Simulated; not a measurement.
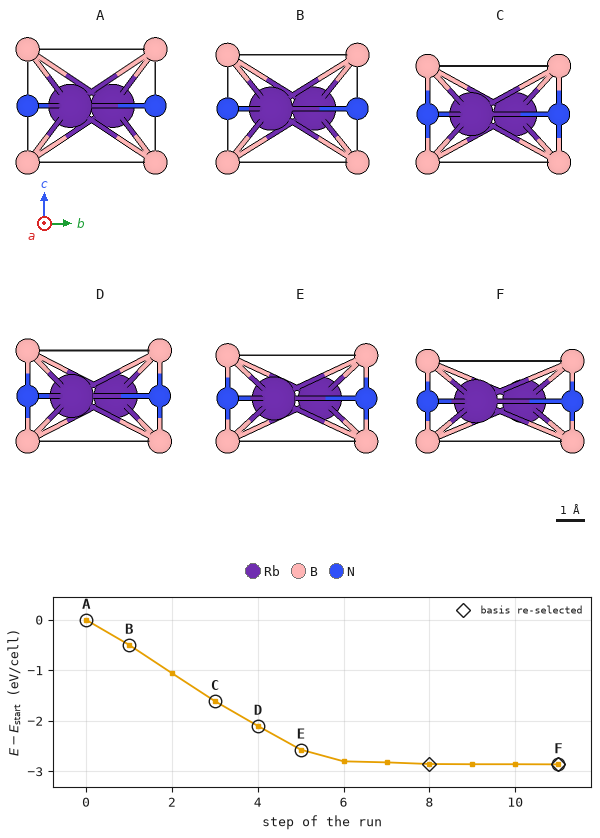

Frames of a relaxation of solid Rb2BN (a generated structure, set up in P6/mmm) (coarse preliminary run), marked on the history of the run. A ball-and-stick model of the cell of the calculation, seen along the a axis.

Level of theory: DFT PBE, scalar-relativistic, plane waves, PAW. (plane-wave cutoff 420 eV; k-point mesh 6 × 6 × 4; occupations gaussian; smearing width 0.1 eV; no spin polarisation; cell and atoms relaxed; force threshold 0.04 eV/Å; at most 70 steps)

**What happens along the run?**

No atom moves by more than 0.005 Å relative to the cell. Cell: a = b 5.296 → 6.001 Å (+13.3 %), c 4.061 → 2.888 Å (−28.9 %). Volume −8.7 %. Some distances before and after: Rb–Rb 4.061 → 2.888 Å, B–N 2.030 → 1.444 Å, N–Rb 3.058 → 3.465 Å, Rb–Rb 3.058 → 3.465 Å. New bonds form: B–N (2.03 → 1.44 Å). The space group stays P6/mmm (No. 191). The energy falls by 2.860 eV per cell of the calculation in 9 accepted moves (11 points after the start). All forces vanish by symmetry, so only the cell relaxes. Pressure: −2.13 GPa at the start and 0.05 GPa at the end. At 2 points the geometry stayed and the basis and grid were re-selected for the new cell (energy shift of 32.6 meV per cell of the calculation at most each time). From step 0 to 1: volume −1.8 %, energy −0.494 eV per cell of the calculation. From step 1 to 3: volume −8.1 %, energy −1.114 eV per cell of the calculation. From step 3 to 4: volume −4.6 %, energy −0.490 eV per cell of the calculation. From step 4 to 5: volume +4.0 %, energy −0.470 eV per cell of the calculation. From step 5 to 11: volume +2.0 %, energy −0.291 eV per cell of the calculation.

Limits of the set-up: the k-point mesh is coarse for a cell with partly filled bands.

The PBE cell relaxation behind this (4 atoms in its input) needed 38 s (wall time) on one thread of Intel Xeon Platinum 8259CL (Skylake/Cascade Lake), with a peak memory of 0.43 GiB. The command was `dft run input.yaml --threads 1 --pin off --max-ram 2560MiB --backend cpu --events-out ev --progress --plain --runs-dir out`. The host was shared, and the program was a development build.
